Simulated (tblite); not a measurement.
Geometry relaxation, with input and output: C7H11ClSi

System: C7H11ClSi.
Method: GFN2-xTB geometry optimisation, gas phase (tblite 0.8.0).

It belongs to a series of runs on one base structure; here: SiH2 inserted into a C-C bond.

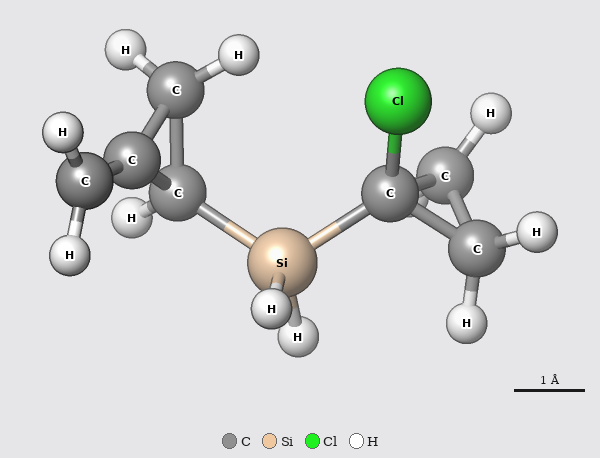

The input geometry (ball-and-stick view, seen at a tilt).

## Summary

| quantity | value |
| --- | --- |
| outcome | converged |
| total energy | −728.7983 eV |
| hardware | 1 CPU thread, shared host |
| wall time | 1.4 s |
| peak memory | 0.18 GiB |

## The input
```
{"job": {"kind": "relax", "xc": "GFN2-xTB", "basis": "xTB"}, "charge": 0, "multiplicity": 1}
C      3.347800     0.446100    -0.561900
C      2.312200    -0.330200    -0.242800
C      1.547300    -1.103000     0.772300
C      1.092200    -1.081100    -0.678300
Si    -0.241500     0.096000    -1.199500
C     -1.381000     0.575600     0.172400
Cl    -0.725600     1.359200     1.620800
C     -2.738800     1.021200    -0.294600
C     -2.592300    -0.290200     0.462200
H      4.074200     0.811500     0.118200
H      3.404500     0.731400    -1.626200
H      2.010400    -2.075600     1.061800
H      1.020900    -0.493900     1.545800
H      1.243200    -1.987900    -1.300500
H      0.363800     1.362500    -1.703100
H     -1.074100    -0.448800    -2.285100
H     -3.158200     1.911700     0.244600
H     -2.918000     0.978200    -1.396800
H     -2.583500    -1.245400    -0.087100
H     -3.008900    -0.226600     1.490900
```

The first line tells a small driver script what to run in tblite; the rest is the geometry in Å.

Run as:
```bash
OMP_NUM_THREADS=1 python <driver script> task.json out
```

## The program's output
```
step      E/eV     max force
  0    -728.23139    2.461
  1    -728.45104    1.243
  2    -728.54932    1.769
  3    -728.59364    0.766
  4    -728.61884    0.454
  5    -728.64107    0.356
  6    -728.65571    0.342
  7    -728.66824    0.220
  8    -728.67476    0.209
  9    -728.68164    0.193
 10    -728.68787    0.216
 11    -728.69348    0.173
 12    -728.69785    0.189
 13    -728.70187    0.196
 14    -728.70596    0.193
 15    -728.70987    0.176
 16    -728.71349    0.149
 17    -728.71751    0.156
 18    -728.72220    0.169
 19    -728.72637    0.154
 20    -728.72886    0.122
 21    -728.73017    0.089
 22    -728.73119    0.081
 23    -728.73232    0.089
 24    -728.73338    0.087
 25    -728.73420    0.066
 26    -728.73485    0.057
 27    -728.73554    0.068
 28    -728.73637    0.091
 29    -728.73731    0.087
 30    -728.73819    0.074
 31    -728.73886    0.061
 32    -728.73936    0.046
 33    -728.73981    0.048
 34    -728.74031    0.059
 35    -728.74084    0.055
 36    -728.74136    0.047
 37    -728.74188    0.051
 38    -728.74246    0.058
 39    -728.74315    0.065
 40    -728.74387    0.066
 41    -728.74450    0.063
 42    -728.74504    0.050
 43    -728.74559    0.052
 44    -728.74619    0.059
 45    -728.74672    0.049
 46    -728.74709    0.046
 47    -728.74740    0.042
 48    -728.74771    0.061
 49    -728.74800    0.056
 50    -728.74822    0.032
 51    -728.74838    0.026
 52    -728.74851    0.030
 53    -728.74866    0.033
 54    -728.74879    0.025
 55    -728.74890    0.020
 56    -728.74901    0.025
 57    -728.74920    0.034
 58    -728.74951    0.048
 59    -728.74994    0.054
 60    -728.75036    0.048
 61    -728.75071    0.054
 62    -728.75104    0.055
 63    -728.75143    0.048
 64    -728.75191    0.066
 65    -728.75248    0.064
 66    -728.75314    0.079
 67    -728.75397    0.092
 68    -728.75493    0.087
 69    -728.75587    0.073
 70    -728.75667    0.074
 71    -728.75745    0.108
 72    -728.75804    0.103
 73    -728.75901    0.077
 74    -728.75987    0.053
 75    -728.76080    0.068
 76    -728.76144    0.076
 77    -728.76223    0.085
 78    -728.76295    0.053
 79    -728.76348    0.049
 80    -728.76386    0.053
 81    -728.76430    0.056
 82    -728.76474    0.059
 83    -728.76522    0.051
 84    -728.76570    0.050
 85    -728.76603    0.041
 86    -728.76630    0.028
 87    -728.76644    0.027
 88    -728.76653    0.019
 89    -728.76658    0.016
 90    -728.76664    0.018
 91    -728.76670    0.023
 92    -728.76676    0.022
 93    -728.76681    0.013
 94    -728.76685    0.013
 95    -728.76689    0.014
 96    -728.76693    0.022
 97    -728.76699    0.019
 98    -728.76704    0.013
 99    -728.76707    0.012
100    -728.76710    0.014
101    -728.76714    0.017
102    -728.76719    0.015
103    -728.76724    0.014
104    -728.76728    0.014
105    -728.76731    0.015
106    -728.76734    0.015
107    -728.76737    0.012
108    -728.76740    0.015
109    -728.76742    0.010
110    -728.76744    0.012
111    -728.76747    0.011
112    -728.76752    0.015
113    -728.76760    0.021
114    -728.76769    0.024
115    -728.76779    0.021
116    -728.76786    0.017
117    -728.76794    0.019
118    -728.76805    0.025
119    -728.76823    0.041
120    -728.76854    0.054
121    -728.76901    0.060
122    -728.76967    0.071
123    -728.77063    0.080
124    -728.77192    0.090
125    -728.77343    0.090
126    -728.77489    0.089
127    -728.77630    0.071
128    -728.77780    0.087
129    -728.76209    0.805
130    -728.77991    0.196
131    -728.78059    0.089
132    -728.78252    0.093
133    -728.78305    0.170
134    -728.78650    0.133
135    -728.78856    0.197
136    -728.79276    0.084
137    -728.79351    0.071
138    -728.79398    0.074
139    -728.79434    0.033
140    -728.79452    0.037
141    -728.79484    0.038
142    -728.79507    0.041
143    -728.79525    0.030
144    -728.79537    0.021
145    -728.79545    0.019
146    -728.79550    0.019
147    -728.79557    0.022
148    -728.79567    0.021
149    -728.79580    0.028
150    -728.79593    0.025
151    -728.79603    0.018
152    -728.79610    0.018
153    -728.79619    0.023
154    -728.79631    0.033
155    -728.79645    0.035
156    -728.79662    0.038
157    -728.79680    0.036
158    -728.79700    0.028
159    -728.79718    0.034
160    -728.79733    0.030
161    -728.79747    0.032
162    -728.79763    0.029
163    -728.79781    0.029
164    -728.79798    0.023
165    -728.79809    0.018
166    -728.79817    0.019
167    -728.79822    0.021
168    -728.79827    0.013
169    -728.79830    0.009
```

## Trajectory as extended XYZ (Å, eV, eV/Å), 5 of the 170 frames kept, from step=0 to step=169
```
20
Properties=species:S:1:pos:R:3:forces:R:3 step=0 energy=-728.23139
C     3.3478    0.4461   -0.5619   -1.9660  -1.0340  -1.0590
C     2.3122   -0.3302   -0.2428    0.5550  -0.3740   0.3930
C     1.5473   -1.1030    0.7723    0.8300   0.1250   0.0420
C     1.0922   -1.0811   -0.6783    0.8700   0.0600  -0.2620
Si   -0.2415    0.0960   -1.1995    0.4750   0.4940  -1.1500
C    -1.3810    0.5756    0.1724   -1.1180  -0.1670   0.8430
Cl   -0.7256    1.3592    1.6208    0.0610   0.2710  -0.1920
C    -2.7388    1.0212   -0.2946   -0.2050   0.2740  -0.0350
C    -2.5923   -0.2902    0.4622    0.0270   0.7810  -0.0810
H     4.0742    0.8115    0.1182    0.2510   0.0910   0.3270
H     3.4045    0.7314   -1.6262    0.2820   0.0230   0.7310
H     2.0104   -2.0756    1.0618   -0.5030   1.0200   0.2270
H     1.0209   -0.4939    1.5458    0.4220  -1.0120  -0.7210
H     1.2432   -1.9879   -1.3005   -0.0190   0.6280   0.6100
H     0.3638    1.3625   -1.7031   -0.1730  -0.2610   0.1130
H    -1.0741   -0.4488   -2.2851    0.0490  -0.0980   0.0890
H    -3.1582    1.9117    0.2446    0.1470  -1.1450  -0.7220
H    -2.9180    0.9782   -1.3968    0.0620   0.2500   1.2070
H    -2.5835   -1.2454   -0.0871   -0.5230   0.6490   0.5670
H    -3.0089   -0.2266    1.4909    0.4760  -0.5730  -0.9280
20
Properties=species:S:1:pos:R:3:forces:R:3 step=42 energy=-728.74504
C     3.4629    0.3620   -0.5210    0.0240   0.0210  -0.0080
C     2.4122   -0.3590   -0.2319   -0.0020   0.0220   0.0010
C     1.6141   -1.0799    0.7502   -0.0130   0.0030  -0.0210
C     1.1608   -0.9649   -0.7068   -0.0260  -0.0110   0.0220
Si   -0.2517    0.1428   -1.2938    0.0020  -0.0040   0.0210
C    -1.4706    0.5972    0.0908    0.0250  -0.0020  -0.0200
Cl   -0.6922    1.4799    1.4233   -0.0360   0.0220  -0.0260
C    -2.8706    1.0285   -0.2330    0.0170  -0.0240   0.0110
C    -2.6330   -0.2679    0.4732    0.0280  -0.0030  -0.0060
H     4.2065    0.6143    0.2172   -0.0070  -0.0190   0.0330
H     3.6330    0.7336   -1.5181    0.0010   0.0020  -0.0320
H     1.9675   -2.0411    1.1008   -0.0330  -0.0040  -0.0290
H     1.0868   -0.5175    1.5067   -0.0130   0.0030  -0.0290
H     1.2828   -1.8683   -1.2956    0.0050  -0.0080   0.0050
H     0.2578    1.4054   -1.8393   -0.0060  -0.0100   0.0190
H    -1.0340   -0.5794   -2.3096    0.0240   0.0030   0.0410
H    -3.2982    1.8457    0.3291    0.0060  -0.0200  -0.0120
H    -3.1707    1.0025   -1.2706    0.0000   0.0250   0.0270
H    -2.7709   -1.1874   -0.0769    0.0000   0.0020   0.0230
H    -2.8978   -0.3361    1.5182    0.0040   0.0010  -0.0210
20
Properties=species:S:1:pos:R:3:forces:R:3 step=84 energy=-728.76570
C     3.4590    0.2570   -0.3860   -0.0300   0.0070   0.0180
C     2.3326   -0.3843   -0.2148    0.0120   0.0150   0.0150
C     1.4052   -1.0772    0.6714    0.0010   0.0090  -0.0100
C     1.0923   -0.8927   -0.8129   -0.0130  -0.0130  -0.0080
Si   -0.2422    0.2949   -1.4162   -0.0340   0.0210  -0.0220
C    -1.4165    0.7318    0.0087   -0.0210   0.0020   0.0060
Cl   -0.6985    1.8854    1.1544    0.0120  -0.0070   0.0000
C    -2.8967    0.8594   -0.1899    0.0260  -0.0250   0.0210
C    -2.3467   -0.2858    0.5995    0.0350   0.0190  -0.0130
H     4.1411    0.4282    0.4315    0.0070  -0.0030  -0.0180
H     3.7477    0.6423   -1.3513    0.0040  -0.0080   0.0240
H     1.6564   -2.0695    1.0223    0.0030   0.0080  -0.0080
H     0.8419   -0.4976    1.3883    0.0040   0.0050  -0.0030
H     1.2066   -1.7807   -1.4240    0.0220  -0.0420  -0.0160
H     0.3169    1.5431   -1.9387   -0.0120  -0.0100   0.0110
H    -1.0631   -0.3948   -2.4221    0.0260   0.0040  -0.0010
H    -3.4145    1.6397    0.3477   -0.0090  -0.0050  -0.0190
H    -3.2865    0.6704   -1.1795   -0.0040   0.0130   0.0270
H    -2.3475   -1.2703    0.1550   -0.0170  -0.0020   0.0090
H    -2.4927   -0.2884    1.6695   -0.0130   0.0130  -0.0120
20
Properties=species:S:1:pos:R:3:forces:R:3 step=127 energy=-728.77630
C     3.2867    0.4325   -0.1784   -0.0500  -0.0180   0.0260
C     2.2494   -0.3638   -0.1787   -0.0240   0.0310  -0.0430
C     1.3382   -1.2385    0.5498    0.0380   0.0280   0.0290
C     1.1339   -0.9484   -0.9364   -0.0040  -0.0300   0.0250
Si   -0.2801    0.1452   -1.5371   -0.0060  -0.0150   0.0190
C    -1.3134    0.7133   -0.0497   -0.0230   0.0130   0.0130
Cl   -0.4172    1.8557    0.9772   -0.0070   0.0350  -0.0230
C    -2.7944    0.9333   -0.1352    0.0000   0.0700  -0.0090
C    -2.2562   -0.1996    0.6754   -0.0330  -0.0150   0.0180
H     3.8658    0.5976    0.7162    0.0230   0.0090  -0.0210
H     3.5994    0.9572   -1.0679    0.0040  -0.0360   0.0320
H     1.6674   -2.2241    0.8515    0.0160   0.0080  -0.0450
H     0.6603   -0.7790    1.2547   -0.0250  -0.0380   0.0060
H     1.4051   -1.7544   -1.6107   -0.0020   0.0080   0.0110
H     0.2472    1.3262   -2.2242   -0.0600   0.0110   0.0060
H    -1.1956   -0.6262   -2.3887    0.0330  -0.0130  -0.0120
H    -3.2157    1.7658    0.4071    0.0010   0.0590  -0.0240
H    -3.2879    0.7353   -1.0759    0.0560  -0.0370   0.0220
H    -2.3709   -1.2101    0.3148    0.0180  -0.0240  -0.0380
H    -2.3272   -0.1073    1.7493    0.0450  -0.0440   0.0080
20
Properties=species:S:1:pos:R:3:forces:R:3 step=169 energy=-728.79830
C     3.0613    0.5540    0.1093    0.0030  -0.0010   0.0010
C     2.1352   -0.3399   -0.1171    0.0050  -0.0020   0.0030
C     1.3239   -1.4489    0.3718   -0.0060  -0.0020   0.0020
C     1.1847   -0.9390   -1.0622   -0.0010   0.0010  -0.0030
Si   -0.3523   -0.0072   -1.6245    0.0030   0.0010  -0.0020
C    -1.2173    0.7478   -0.1169    0.0010  -0.0010   0.0050
Cl   -0.2035    1.9589    0.6956    0.0050   0.0020  -0.0020
C    -2.6905    1.0201   -0.0973    0.0010   0.0040  -0.0010
C    -2.1195   -0.0506    0.7755   -0.0040  -0.0020   0.0010
H     3.5473    0.6329    1.0685    0.0000   0.0020  -0.0020
H     3.3726    1.2520   -0.6509   -0.0040  -0.0020   0.0030
H     1.7917   -2.4113    0.5312    0.0030   0.0030   0.0000
H     0.5254   -1.2369    1.0686    0.0010   0.0020   0.0060
H     1.6281   -1.5700   -1.8255   -0.0010   0.0000  -0.0090
H    -0.0093    1.0817   -2.5414    0.0000  -0.0010   0.0010
H    -1.3068   -0.9432   -2.2341   -0.0010  -0.0030  -0.0030
H    -3.0314    1.9292    0.3743   -0.0080   0.0000  -0.0010
H    -3.2660    0.7327   -0.9644    0.0010   0.0030  -0.0050
H    -2.2996   -1.0831    0.5135   -0.0020  -0.0040   0.0010
H    -2.0788    0.1315    1.8391    0.0040   0.0000   0.0050
```

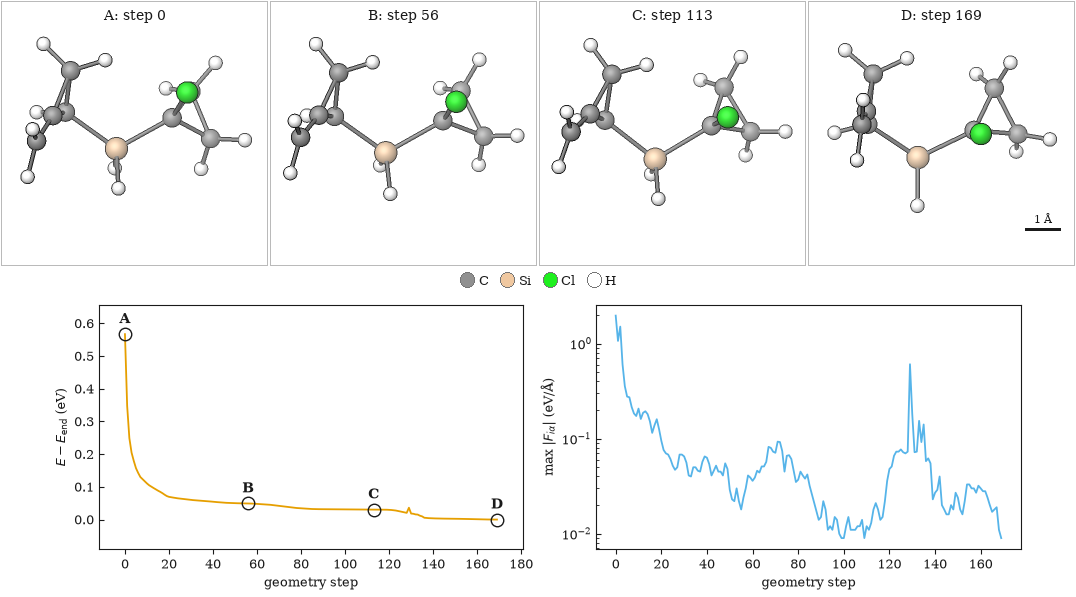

Frames of the relaxation (ball-and-stick view, seen at a tilt) above the curves, on which the letters mark them (steps are counted from 0).

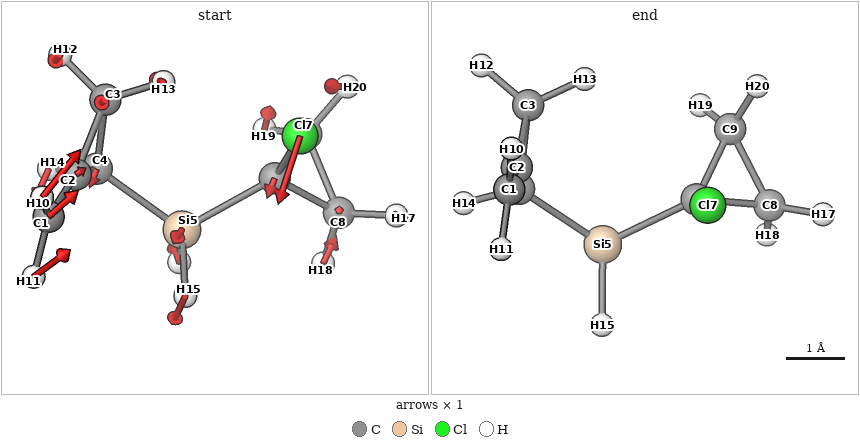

Before (left) and after (right) the relaxation, at one scale (ball-and-stick view, seen at a tilt). The red arrows give the displacements, at true length. Over 169 geometry steps the energy falls by 0.567 eV. The largest force component goes from 2 to 0.009 eV/Å. The largest move after the best rigid fit is that of Cl7, 1.29 Å. By element the largest moves are Cl 1.29 Å, H 1.09 Å, C 0.74 Å, Si 0.47 Å. Distances before and after: Si5–C6 1.847 → 1.895 Å, C3–H12 1.115 → 1.082 Å, C9–H20 1.112 → 1.080 Å, C4–Si5 1.854 → 1.883 Å. Among the angles that change: C2–C4–Si5 110.5° → 121.2°, Si5–C6–C8 113.8° → 122.1°, Si5–C6–Cl7 119.6° → 112.0°. (Atoms are counted from 1 in the order of the input.)

Hardware: one thread of Arm Neoverse V2. The machine was shared with other jobs.
